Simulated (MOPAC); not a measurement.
Geometry relaxation of SnHBrOF (part 1 of 2)

SnHBrOF, multiplicity 2, computed with PM6-D3H4X, unrestricted, dispersion D3H4X (MOPAC 23.2.5).

The atoms were displaced at random from an optimised geometry.

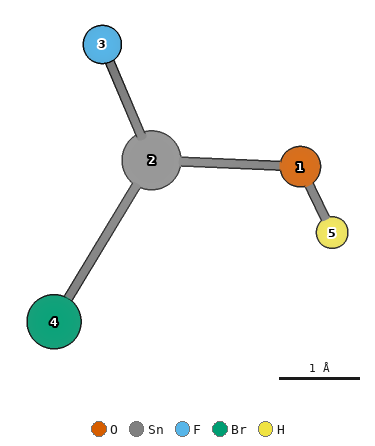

Fig. 1: The structure as given in the input (ball-and-stick view, seen at a tilt; atoms are numbered from 1 in the order of the input). Sticks mark near contacts. Bond lengths as drawn: Br–Sn 2.49 Å, F–Sn 1.90 Å, H–O 0.96 Å and O–Sn 1.96 Å.

Input file (brfhosn.mop)
```
pm6-d3h4x cycles=300 uhf ef doublet mullik gnorm=0.05 disp gradients aux(precision=6) t=10m threads=1
BrFHOSn optimise
[OH][Sn]([F])[Br]
O 0.382151 1 1.360195 1 0.217956 1
Sn -0.193809 1 -0.486853 1 0.549900 1
F 1.480448 1 -1.350126 1 0.817994 1
Br -1.265280 1 -1.473381 1 -1.470068 1
H -0.316525 1 1.881935 1 -0.177186 1
```

Run on 1 thread of Arm Neoverse V2, 128 GiB of memory available, shared host.

Run as:
```bash
mopac brfhosn.mop
```

The program's output
```
MOPAC v23.2.5
PM6-D3H4X CALCULATION RESULTS

 *  PM6-D3H4   - CORRECT DISPERSION AND HYDROGEN BOND TERMS USING THE D3H4 METHOD
 *  DOUBLET    - SPIN STATE DEFINED AS A DOUBLET
 *  UHF        - UNRESTRICTED HARTREE-FOCK CALCULATION
 *  EF         - USE EF ROUTINE FOR MINIMUM SEARCH
 *  THREADS=1  - MULTI-THREADING NOT USED
 *  CYCLES=    - DO A MAXIMUM OF 300 STEPS
 *  GNORM      - EXIT WHEN GRADIENT NORM DROPS BELOW 0.050
 *  AUX        - OUTPUT AUXILIARY INFORMATION
 *  GRADIENTS  - ALL GRADIENTS TO BE PRINTED
 *  DISP       - PRINT DISPERSION AND HYDROGEN BOND ENERGIES
 *  MULLIK     - THE MULLIKEN ANALYSIS TO BE PERFORMED
pm6-d3h4x cycles=300 uhf ef doublet mullik gnorm=0.05 disp gradients aux(precision=6) t=10m threads=1
 BrFHOSn optimise
 [OH][Sn]([F])[Br]
   ATOM   CHEMICAL          X               Y               Z
  NUMBER   SYMBOL      (ANGSTROMS)     (ANGSTROMS)     (ANGSTROMS)

     1       O          0.38215100  *   1.36019500  *   0.21795600  *
     2      Sn         -0.19380900  *  -0.48685300  *   0.54990000  *
     3       F          1.48044800  *  -1.35012600  *   0.81799400  *
     4      Br         -1.26528000  *  -1.47338100  *  -1.47006800  *
     5       H         -0.31652500  *   1.88193500  *  -0.17718600  *

          CARTESIAN COORDINATES

    NO.       ATOM           X           Y           Z

     1         O          0.3822      1.3602      0.2180
     2        Sn         -0.1938     -0.4869      0.5499
     3         F          1.4804     -1.3501      0.8180
     4        Br         -1.2653     -1.4734     -1.4701
     5         H         -0.3165      1.8819     -0.1772

           Empirical Formula: H O Sn F Br  =     5 atoms

      MOLECULAR POINT GROUP   :   C1

 DOUBLET STATE CALCULATION

          UHF CALCULATION, NO. OF ALPHA ELECTRONS =   13
                           NO. OF BETA  ELECTRONS =   12

          Geometry optimization using EF

          DIAGONAL MATRIX USED AS START HESSIAN
```

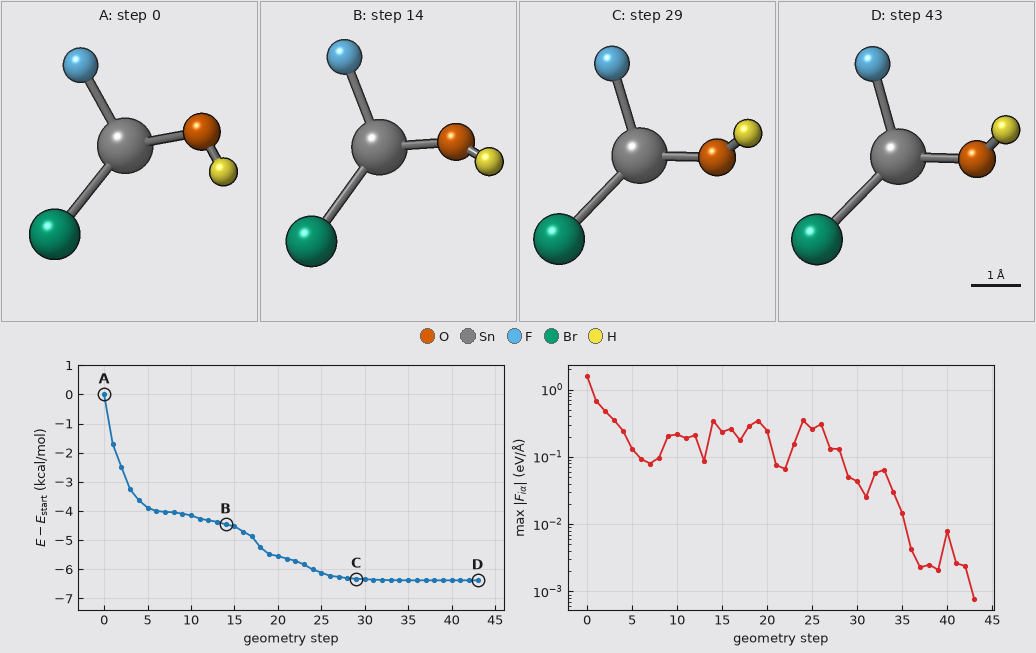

Fig. 2: Frames of the relaxation (ball-and-stick view, seen at a tilt) above the curves, on which the letters mark them (steps are counted from 0).

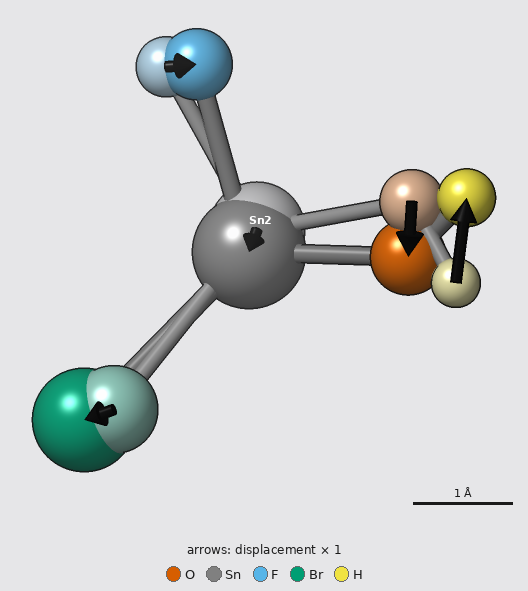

Fig. 3: Start (faint) and end (solid) with the displacements as black arrows, at true length (ball-and-stick view, seen at a tilt). The two geometries are laid on each other by the best rigid fit. The atom that moves furthest after the best rigid fit is H5 (0.87 Å). Largest moves by element: H 0.87 Å, O 0.58 Å, Br 0.35 Å, F 0.34 Å, Sn 0.26 Å. Among the contacts that change: O1–Sn2 1.963 → 1.842 Å, Sn2–F3 1.903 → 1.988 Å, O1–H5 0.957 → 0.916 Å, Sn2–Br4 2.490 → 2.467 Å. Among the angles that change: Sn2–O1–H5 111.6° → 137.3°, F3–Sn2–Br4 108.2° → 116.6°, O1–Sn2–Br4 111.2° → 116.6°. The energy falls by 6.38 kcal/mol in 43 geometry steps. The largest force component goes from 1.6 to 0.00077 eV/Å. (Atoms are counted from 1 in the order of the input.)

```
 CYCLE:     1 TIME:   0.008 TIME LEFT: 10.00M  GRAD.:    58.476 HEAT: -103.3561
 CYCLE:     2 TIME:   0.004 TIME LEFT: 10.00M  GRAD.:    31.499 HEAT: -105.0624
 CYCLE:     3 TIME:   0.000 TIME LEFT: 10.00M  GRAD.:    19.653 HEAT: -105.8486
 CYCLE:     4 TIME:   0.004 TIME LEFT: 10.00M  GRAD.:    13.197 HEAT: -106.6145
 CYCLE:     5 TIME:   0.004 TIME LEFT: 10.00M  GRAD.:     9.621 HEAT: -106.9865
 CYCLE:     6 TIME:   0.000 TIME LEFT: 10.00M  GRAD.:     6.852 HEAT: -107.2400
 CYCLE:     7 TIME:   0.004 TIME LEFT: 10.00M  GRAD.:     3.997 HEAT: -107.3556
 CYCLE:     8 TIME:   0.004 TIME LEFT: 10.00M  GRAD.:     3.319 HEAT: -107.3848
 CYCLE:     9 TIME:   0.000 TIME LEFT: 10.00M  GRAD.:     3.640 HEAT: -107.3990
 CYCLE:    10 TIME:   0.004 TIME LEFT: 10.00M  GRAD.:     5.891 HEAT: -107.4483
 CYCLE:    11 TIME:   0.004 TIME LEFT: 10.00M  GRAD.:     6.125 HEAT: -107.5021
 CYCLE:    12 TIME:   0.000 TIME LEFT: 10.00M  GRAD.:     9.466 HEAT: -107.6147
 CYCLE:    13 TIME:   0.004 TIME LEFT: 10.00M  GRAD.:     6.677 HEAT: -107.6751
 CYCLE:    14 TIME:   0.000 TIME LEFT: 10.00M  GRAD.:     4.321 HEAT: -107.7247
 CYCLE:    15 TIME:   0.004 TIME LEFT: 10.00M  GRAD.:    12.435 HEAT: -107.8157
 CYCLE:    16 TIME:   0.004 TIME LEFT: 10.00M  GRAD.:     8.897 HEAT: -107.8774
 CYCLE:    17 TIME:   0.004 TIME LEFT: 10.00M  GRAD.:     9.638 HEAT: -108.0601
 CYCLE:    18 TIME:   0.004 TIME LEFT: 10.00M  GRAD.:     7.585 HEAT: -108.2228
 CYCLE:    19 TIME:   0.000 TIME LEFT: 10.00M  GRAD.:     8.289 HEAT: -108.6042
 CYCLE:    20 TIME:   0.004 TIME LEFT: 10.00M  GRAD.:    11.497 HEAT: -108.8384
 CYCLE:    21 TIME:   0.008 TIME LEFT: 10.00M  GRAD.:     9.152 HEAT: -108.9002
 CYCLE:    22 TIME:   0.000 TIME LEFT: 10.00M  GRAD.:     3.677 HEAT: -108.9862
 CYCLE:    23 TIME:   0.004 TIME LEFT: 10.00M  GRAD.:     3.150 HEAT: -109.0607
 CYCLE:    24 TIME:   0.004 TIME LEFT: 10.00M  GRAD.:     4.912 HEAT: -109.1882
 CYCLE:    25 TIME:   0.004 TIME LEFT: 10.00M  GRAD.:    10.759 HEAT: -109.3605
 CYCLE:    26 TIME:   0.000 TIME LEFT: 10.00M  GRAD.:     9.140 HEAT: -109.4670
 CYCLE:    27 TIME:   0.004 TIME LEFT: 10.00M  GRAD.:     9.624 HEAT: -109.5804
 CYCLE:    28 TIME:   0.004 TIME LEFT: 10.00M  GRAD.:     5.701 HEAT: -109.6126
 CYCLE:    29 TIME:   0.000 TIME LEFT: 10.00M  GRAD.:     4.732 HEAT: -109.6618
 CYCLE:    30 TIME:   0.004 TIME LEFT: 10.00M  GRAD.:     2.120 HEAT: -109.6786
 CYCLE:    31 TIME:   0.004 TIME LEFT: 10.00M  GRAD.:     1.753 HEAT: -109.6960
 CYCLE:    32 TIME:   0.004 TIME LEFT: 10.00M  GRAD.:     1.169 HEAT: -109.7090
 CYCLE:    33 TIME:   0.000 TIME LEFT: 10.00M  GRAD.:     2.064 HEAT: -109.7224
 CYCLE:    34 TIME:   0.004 TIME LEFT: 10.00M  GRAD.:     2.303 HEAT: -109.7278
 CYCLE:    35 TIME:   0.000 TIME LEFT: 10.00M  GRAD.:     1.046 HEAT: -109.7310
 CYCLE:    36 TIME:   0.004 TIME LEFT: 10.00M  GRAD.:     0.660 HEAT: -109.7326
 CYCLE:    37 TIME:   0.004 TIME LEFT: 10.00M  GRAD.:     0.191 HEAT: -109.7332
 CYCLE:    38 TIME:   0.000 TIME LEFT: 10.00M  GRAD.:     0.113 HEAT: -109.7334
 CYCLE:    39 TIME:   0.004 TIME LEFT: 10.00M  GRAD.:     0.105 HEAT: -109.7334
 CYCLE:    40 TIME:   0.000 TIME LEFT: 10.00M  GRAD.:     0.096 HEAT: -109.7335
 CYCLE:    41 TIME:   0.004 TIME LEFT: 10.00M  GRAD.:     0.382 HEAT: -109.7332
 CYCLE:    42 TIME:   0.004 TIME LEFT: 10.00M  GRAD.:     0.093 HEAT: -109.7337
 CYCLE:    43 TIME:   0.000 TIME LEFT: 10.00M  GRAD.:     0.087 HEAT: -109.7337
 CYCLE:    44 TIME:   0.004 TIME LEFT: 10.00M  GRAD.:     0.043 HEAT: -109.7337

     GRADIENT =  0.04307 IS LESS THAN CUTOFF =  0.05000

 -------------------------------------------------------------------------------
 pm6-d3h4x cycles=300 uhf ef doublet mullik gnorm=0.05 disp gradients aux(precision=6) t=10m threads=1
 BrFHOSn optimise
 [OH][Sn]([F])[Br]

     GEOMETRY OPTIMISED USING EIGENVECTOR FOLLOWING (EF).
     SCF FIELD WAS ACHIEVED

                              PM6-D3H4X CALCULATION

          FINAL HEAT OF FORMATION =       -109.73367 KCAL/MOL =    -459.12568 KJ/MOL

          TOTAL ENERGY            =     -24894.60645 KCAL/MOL = ELECTRONIC ENERGY + CORE-CORE REPULSION
          ENERGY OF ATOMS         =      24785.10212 KCAL/MOL
                              SUM =       -109.50433 KCAL/MOL
          DISPERSION ENERGY       =         -0.22934 KCAL/MOL
                              SUM =       -109.73367 KCAL/MOL = FINAL HEAT OF FORMATION

          TOTAL ENERGY            =      -1079.53231 EV
          ELECTRONIC ENERGY       =      -2182.47325 EV
          CORE-CORE REPULSION     =       1102.94094 EV
          COSMO AREA              =        123.25 SQUARE ANGSTROMS
          COSMO VOLUME            =        112.98 CUBIC ANGSTROMS

          GRADIENT NORM           =          0.04307          =       0.01926 PER ATOM
          IONIZATION POTENTIAL    =          8.768808 EV
          ALPHA SOMO LUMO (EV)    =         -8.769 -0.461
          BETA  SOMO LUMO (EV)    =        -10.963 -2.535
          NO. OF ALPHA ELECTRONS  =         13
          NO. OF BETA  ELECTRONS  =         12
          MOLECULAR WEIGHT        =        234.5997         POINT GROUP:  C1

          MOLECULAR DIMENSIONS (Angstroms)

            Atom       Atom       Distance
            H     5   Br     4     4.52004
            F     3    O     1     2.81505
           Sn     2   Br     4     0.80654

          SCF CALCULATIONS        =         50

          WALL-CLOCK TIME         =      0.133 SECONDS
          COMPUTATION TIME        =      0.087 SECONDS

       FINAL  POINT  AND  DERIVATIVES

   PARAMETER     ATOM    TYPE            VALUE        GRADIENT
      1          1  O    CARTESIAN X     0.163709     -0.003458  KCAL/ANGSTROM
      2          1  O    CARTESIAN Y     1.324154      0.015295  KCAL/ANGSTROM
      3          1  O    CARTESIAN Z     0.271946      0.007517  KCAL/ANGSTROM
      4          2 Sn    CARTESIAN X    -0.200231      0.001761  KCAL/ANGSTROM
      5          2 Sn    CARTESIAN Y    -0.474233      0.017850  KCAL/ANGSTROM
      6          2 Sn    CARTESIAN Z     0.431374      0.014603  KCAL/ANGSTROM
      7          3  F    CARTESIAN X     1.580386     -0.000853  KCAL/ANGSTROM
      8          3  F    CARTESIAN Y    -1.203624     -0.008527  KCAL/ANGSTROM
      9          3  F    CARTESIAN Z     0.929223     -0.015121  KCAL/ANGSTROM
     10          4 Br    CARTESIAN X    -1.339848      0.012761  KCAL/ANGSTROM
     11          4 Br    CARTESIAN Y    -1.545174     -0.008062  KCAL/ANGSTROM
     12          4 Br    CARTESIAN Z    -1.477152      0.003026  KCAL/ANGSTROM
     13          5  H    CARTESIAN X     0.853540     -0.010210  KCAL/ANGSTROM
     14          5  H    CARTESIAN Y     1.891756     -0.016556  KCAL/ANGSTROM
     15          5  H    CARTESIAN Z     0.474084     -0.010025  KCAL/ANGSTROM

   ATOM   CHEMICAL          X               Y               Z
  NUMBER   SYMBOL      (ANGSTROMS)     (ANGSTROMS)     (ANGSTROMS)

     1       O          0.16370853  *   1.32415427  *   0.27194625  *
     2      Sn         -0.20023118  *  -0.47423305  *   0.43137366  *
     3       F          1.58038628  *  -1.20362386  *   0.92922262  *
     4      Br         -1.33984844  *  -1.54517375  *  -1.47715202  *
     5       H          0.85353988  *   1.89175594  *   0.47408361  *

                             CARTESIAN COORDINATES

   1    O        0.163708528     1.324154268     0.271946247
   2   Sn       -0.200231185    -0.474233054     0.431373661
   3    F        1.580386275    -1.203623855     0.929222617
   4   Br       -1.339848438    -1.545173753    -1.477152023
   5    H        0.853539882     1.891755938     0.474083608

           Empirical Formula: H O Sn F Br  =     5 atoms

      MOLECULAR POINT GROUP   :   C1

          ALPHA EIGENVALUES
 -37.62873 -29.28367 -28.42326 -20.03536 -15.80881 -14.62516 -14.29848 -13.92130
 -13.41311 -13.04189 -11.22162 -11.13429  -8.76881  -0.46078   0.88692   1.04375
   5.49630 113.96495 114.20047 114.24619 115.14801 115.14870

           BETA EIGENVALUES
 -37.44279 -28.97313 -26.97291 -19.58363 -15.29938 -14.53736 -14.38146 -13.48765
 -13.14261 -12.71068 -11.02674 -10.96266  -2.53510   0.12813   1.33903   1.72868
   5.59465 115.04326 115.08548 115.16097 115.33058 115.33445

              NET ATOMIC CHARGES AND DIPOLE CONTRIBUTIONS

  ATOM NO.   TYPE          CHARGE      No. of ELECS.   s-Pop       p-Pop       d-Pop
    1          O          -0.809132        6.8091     1.68298     5.12615
    2         Sn           1.370874        2.6291     1.39481     1.23431
    3          F          -0.566099        7.5661     1.97913     5.58697
    4         Br          -0.357255        7.3573     1.98850     5.36624     0.00251
    5          H           0.361612        0.6384     0.63839
 DIPOLE           X         Y         Z       TOTAL
 POINT-CHG.    -2.470     0.941     2.615     3.718
 HYBRID         1.299     0.709    -0.492     1.559
 SUM           -1.171     1.650     2.123     2.933

          ATOMIC ORBITAL ELECTRON POPULATIONS

     Atom    s        px        py        pz      x^2-y^2     xz        z^2       yz        xy
    1  O   1.68298   1.67942   1.56471   1.88202
    2 Sn   1.39481   0.44943   0.42762   0.35727
    3  F   1.97913   1.69030   1.93983   1.95684
    4 Br   1.98850   1.86106   1.87821   1.62697   0.00015   0.00075   0.00060   0.00073   0.00028
    5  H   0.63839

                    (SZ)    =    0.500000
                    (S**2)  =    0.757521

          ATOMIC ORBITAL SPIN POPULATIONS

    Atom   Total    s     px     py     pz   x^2-y^2  xz     z^2    yz     xy
         Atomic
    1  O  0.0811  0.015  0.001  0.030  0.034
    2 Sn  0.5422  0.454  0.052 -0.020  0.056
    3  F  0.0712  0.001  0.070  0.004 -0.003
    4 Br  0.2996  0.000  0.017  0.037  0.245  0.000 -0.000  0.000  0.000 -0.000
    5  H  0.0059  0.006

           MULLIKEN POPULATION ANALYSIS

        MULLIKEN POPULATIONS AND CHARGES

      NO.  ATOM   POPULATION      CHARGE
        1    O     6.872896     -0.872896
        2   Sn     2.616641      1.383359
        3    F     7.575726     -0.575726
        4   Br     7.332929     -0.332929
        5    H     0.601808      0.398192

          Chemical-Potential Equalization

          Energy                    =                  NaN   kcal/mol
          Pot(1)                    =                  NaN   eV
          Dipole correction(1)      =                  NaN   au

 *                    *
 * JOB ENDED NORMALLY *
 *                    *

 TOTAL JOB TIME:             0.14 SECONDS

 == MOPAC DONE ==
```

Trajectory as extended XYZ (Å, eV, eV/Å), 44 frames, from step=0 to step=43
```
5
Properties=species:S:1:pos:R:3:forces:R:3 step=0 energy=-4.48195
O     0.3822    1.3602    0.2180   -0.5781  -0.0954  -0.0043
Sn   -0.1938   -0.4869    0.5499   -1.2994   0.4108  -0.5420
F     1.4804   -1.3501    0.8180    1.5987  -0.9030   0.4017
Br   -1.2653   -1.4734   -1.4701   -0.0204   0.0850   0.2191
H    -0.3165    1.8819   -0.1772    0.2993   0.5025  -0.0746
5
Properties=species:S:1:pos:R:3:forces:R:3 step=1 energy=-4.55594
O     0.3668    1.3573    0.2444   -0.6576   0.1904  -0.1985
Sn   -0.2125   -0.4783    0.5051    0.6837  -0.4502   0.3719
F     1.5252   -1.3865    0.8418   -0.2141   0.0383   0.0621
Br   -1.2580   -1.4674   -1.4391   -0.2534  -0.1418  -0.2896
H    -0.3107    1.9050   -0.1756    0.4415   0.3633   0.0541
5
Properties=species:S:1:pos:R:3:forces:R:3 step=2 energy=-4.59003
O     0.3518    1.3666    0.2203   -0.3594  -0.1743   0.0509
Sn   -0.2036   -0.4835    0.5228    0.4789  -0.2446   0.0154
F     1.5299   -1.3912    0.8500   -0.1275   0.0132   0.0827
Br   -1.2656   -1.4652   -1.4542   -0.1346  -0.0404  -0.0490
H    -0.3007    1.9247   -0.1729    0.1426   0.4461  -0.1000
5
Properties=species:S:1:pos:R:3:forces:R:3 step=3 energy=-4.62324
O     0.3204    1.3655    0.2066   -0.3525   0.0051   0.0057
Sn   -0.1837   -0.4920    0.5286    0.0617   0.1206  -0.2865
F     1.5354   -1.3944    0.8775    0.0928  -0.0654   0.1005
Br   -1.2802   -1.4591   -1.4663   -0.0385   0.0137   0.1056
H    -0.2858    1.9818   -0.1919    0.2365  -0.0741   0.0748
5
Properties=species:S:1:pos:R:3:forces:R:3 step=4 energy=-4.63937
O     0.2912    1.3677    0.2061   -0.1505  -0.1463   0.0944
Sn   -0.1700   -0.4968    0.5117    0.1046   0.2446  -0.1736
F     1.5423   -1.4035    0.9092    0.0186   0.0016   0.0492
Br   -1.2891   -1.4529   -1.4619   -0.0610  -0.0344   0.0130
H    -0.2691    2.0087   -0.1841    0.0882  -0.0655   0.0170
5
Properties=species:S:1:pos:R:3:forces:R:3 step=5 energy=-4.65037
O     0.2634    1.3590    0.2198   -0.0986  -0.0246   0.0442
Sn   -0.1533   -0.4915    0.4922    0.1075   0.1244  -0.0547
F     1.5466   -1.4123    0.9402   -0.0580   0.0783  -0.0039
Br   -1.3010   -1.4533   -1.4604   -0.0563  -0.0464  -0.0291
H    -0.2523    2.0284   -0.1750    0.1054  -0.1316   0.0434
```
